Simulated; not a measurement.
# States layer by layer in 1T-CrSe₂ monolayer

The density of states of 1T-CrSe₂ monolayer, projected onto the atoms of each layer (PBE-D3(BJ), 18 × 18 k-points in the plane). Symbols along the top name the layers, the dashed line is the Fermi level. The brightest or darkest 1 % of values share one colour.

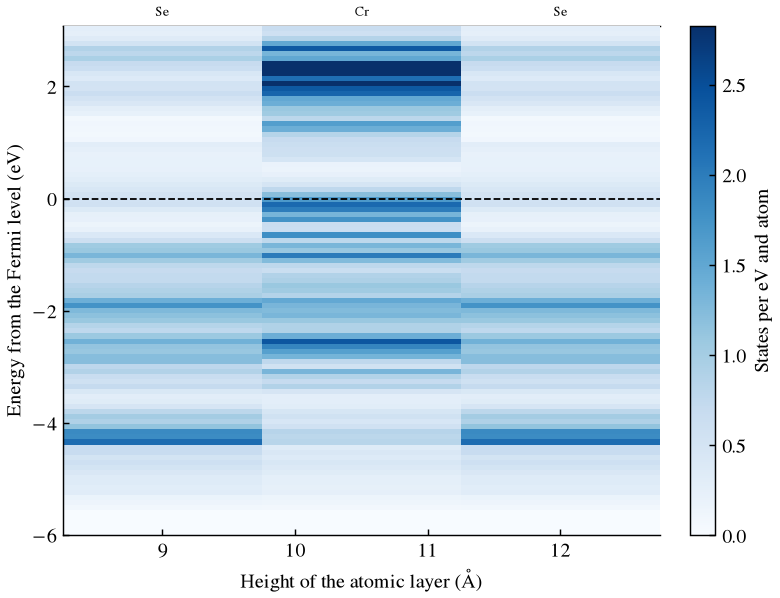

Within 1 eV of the Fermi level the Cr layer at 10.5 Å has the most states, 0.95 per eV and atom, and the Se layers at 9.0 and 12.0 Å the fewest, 0.41. Only some of the empty bands were computed, so the map stops below the last of them and may lack states near its top. The sheet is a model: the run doesn't tell whether it can be made.

Cost of the run (SCF, bands and DOS, PBE-D3(BJ), spin-polarised, CrSe2, 3 atoms, k-mesh 18×18×1, cutoff 420 eV): 21 s of wall time on 2 threads of Intel Xeon 6975P-C (Granite Rapids), shared host.
